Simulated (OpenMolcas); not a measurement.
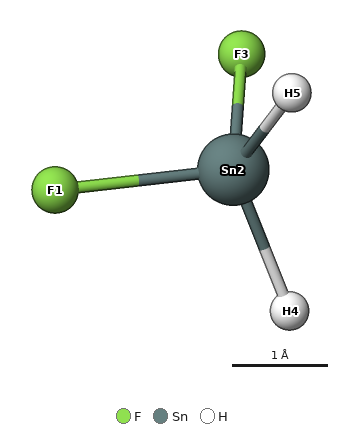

Figure 1. The structure as given in the input (ball-and-stick view, seen at a tilt; atoms are numbered from 1 in the order of the input). Sticks mark near contacts. Bond lengths as drawn: F–Sn 1.91 Å and H–Sn 1.69 Å.

# Excited-state calculation of SnH2F2

System: SnH2F2, SMILES [F][SnH2][F].
Method: CASPT2/ANO-R1, sfX2C (OpenMolcas 26.06).

The geometry comes from this level: PBE0-D4/def2-TZVP.

The input:
```
>>> EXPORT MOLCAS_PRINT=2

&GATEWAY
 COORD
 5
 angstrom
 F       -0.343500      -0.356300       1.741400
 Sn       0.128900      -0.073200      -0.086200
 F       -1.231200       1.110700      -0.712400
 H       -0.087400      -1.547100      -0.889100
 H        1.583200       0.792100      -0.095000
 BASIS=ANO-R1
 GROUP=NoSym
 RICD

&SEWARD

&RASSCF
 FILEORB=$CurrDir/step2.RasOrb
 SPIN=1
 NACTEL=3 0 0
 INACTIVE=33
 RAS2=4
 CIROOT=5 5 1
 ORBLISTING=Nothing

&CASPT2
 MULTISTATE=all
```

Command:
```bash
export MOLCAS_MEM=1860
pymolcas step9.inp > step9.log
```

The program's output:
```
--- Start Module: gateway ---

                                              &GATEWAY

                       available to each process: 1.9 GB of memory, 1 thread

++    Symmetry information:
      ---------------------

                    Character Table for C1

                             E
                    a        1  x, y, xy, Rz, z, xz, Ry, yz, Rx, I
--

++    Basis set information:
      ----------------------

      Basis set label: F.ANO-R...3S2P1D.

      Electronic valence basis set:
      ------------------
      Associated Effective Charge   9.000000 au
      Associated Actual Charge      9.000000 au
      Nuclear Model: Finite nucleus - Gaussian distribution
        Gaussian exponent, Xi/bohr**(-2):  5.35469E+08

      Shell  nPrim  nBasis  Cartesian Spherical Contaminant
         s      13       3        X
         p       8       2        X
         d       4       1                 X

      Basis set label: SN.ANO-R...6S5P3D1F.

      Electronic valence basis set:
      ------------------
      Associated Effective Charge  50.000000 au
      Associated Actual Charge     50.000000 au
      Nuclear Model: Finite nucleus - Gaussian distribution
        Gaussian exponent, Xi/bohr**(-2):  1.90677E+08

      Shell  nPrim  nBasis  Cartesian Spherical Contaminant
         s      23       6        X
         p      18       5        X
         d      12       3                 X
         f       6       1                 X

      Basis set label: F.ANO-R...3S2P1D.

      Electronic valence basis set:
      ------------------
      Associated Effective Charge   9.000000 au
      Associated Actual Charge      9.000000 au
      Nuclear Model: Finite nucleus - Gaussian distribution
        Gaussian exponent, Xi/bohr**(-2):  5.35469E+08

      Shell  nPrim  nBasis  Cartesian Spherical Contaminant
         s      13       3        X
         p       8       2        X
         d       4       1                 X

      Basis set label: H.ANO-R...2S1P.

      Electronic valence basis set:
      ------------------
      Associated Effective Charge   1.000000 au
      Associated Actual Charge      1.000000 au
      Nuclear Model: Finite nucleus - Gaussian distribution
        Gaussian exponent, Xi/bohr**(-2):  2.12482E+09

      Shell  nPrim  nBasis  Cartesian Spherical Contaminant
         s       7       2        X
         p       4       1        X
--

++    Molecular structure info:
      -------------------------

                    ************************************************
                    **** Cartesian Coordinates / bohr, angstrom ****
                    ************************************************

     Center  Label                x              y              z                     x              y              z
        1      F1              -0.649121      -0.673309       3.290769             -0.343500      -0.356300       1.741400
        2      SN2              0.243586      -0.138328      -0.162894              0.128900      -0.073200      -0.086200
        3      F3              -2.326631       2.098919      -1.346241             -1.231200       1.110700      -0.712400
        4      H4              -0.165162      -2.923595      -1.680155             -0.087400      -1.547100      -0.889100
        5      H5               2.991814       1.496852      -0.179524              1.583200       0.792100      -0.095000

                    ***************************************
                    *    InterNuclear Distances / bohr    *
                    ***************************************

               1 F1            2 SN2           3 F3            4 H4            5 H5
    1 F1       0.000000
    2 SN2      3.607066        0.000000
    3 F3       5.656956        3.607159        0.000000
    4 H4       5.477964        3.197948        5.478056        0.000000
    5 H5       5.478042        3.197945        5.478099        5.635490        0.000000

                    *******************************************
                    *    InterNuclear Distances / angstrom    *
                    *******************************************

               1 F1            2 SN2           3 F3            4 H4            5 H5
    1 F1       0.000000
    2 SN2      1.908777        0.000000
    3 F3       2.993532        1.908826        0.000000
    4 H4       2.898814        1.692281        2.898862        0.000000
    5 H5       2.898855        1.692280        2.898885        2.982173        0.000000
--

            Nuclear Potential Energy            301.84493597 au

--- Stop Module: gateway /rc=_RC_ALL_IS_WELL_ ---
--- Module gateway spent 7 seconds ---

--- Start Module: seward ---

                                              &SEWARD

                       available to each process: 1.9 GB of memory, 1 thread

               SEWARD will generate:
                  Multipole Moment integrals up to order  2
                  Kinetic Energy integrals
                  Nuclear Attraction integrals (finite nuclei - Gaussian type)
                  One-Electron Hamiltonian integrals
                  Velocity integrals
                  Relativistic X2C integrals
                  Orbital angular momentum around ( -0.1531   0.0567   0.0972 )
                  Velocity quadrupole around ( -0.1531   0.0567   0.0972 )
                  Atomic mean-field integrals
                  RI decomposed two-electron repulsion integrals stored Cholesky style
                   - acCD auxiliary basis
                   - CD Threshold:   1.00E-04

                   Integrals are discarded if absolute value <: 1.00E-14
                   Integral cutoff threshold is set to       <: 1.00E-16

            Nuclear Potential Energy            301.84493597 au

      Basis set specifications :
      Symmetry species         a
      Basis functions           81

--- Stop Module: seward /rc=_RC_ALL_IS_WELL_ ---
--- Module seward spent 3 seconds ---

--- Start Module: rasscf ---

                                              &RASSCF

                       available to each process: 1.9 GB of memory, 1 thread

 ******************** ERROR *********************
 ###############################################################################
 ###    ERROR: No such wave function.                                        ###
 ###############################################################################
 The following combined specifications are wrong.
 Nr of active electrons NACTEL=   3
 Nr of active orbitals     NAC=   4
 Spin degeneracy         ISPIN=   1
 There can be no such wave function.
 ************************************************
--- Stop Module: rasscf /rc=_RC_INPUT_ERROR_ ---

.####################.
.# User input error #.
.####################.

    Timing: Wall=10.90 User=9.99 System=0.91
```

What the run reported:

- outcome: refused by the program
- basis functions: 81
- hardware: 1 thread of Intel Xeon @ 2.90GHz (Ice Lake), 64 GiB of memory available, shared host

Some settings of this run were drawn to be unusual or wrong (dnel set to -1 (from default)). The program refused the input.

Time and hardware: the OpenMolcas run behind this (5 atoms in its input) lasted 11 s of wall time on one thread of Intel Xeon Platinum 8375C (Ice Lake). The machine was shared, so the time is rough.
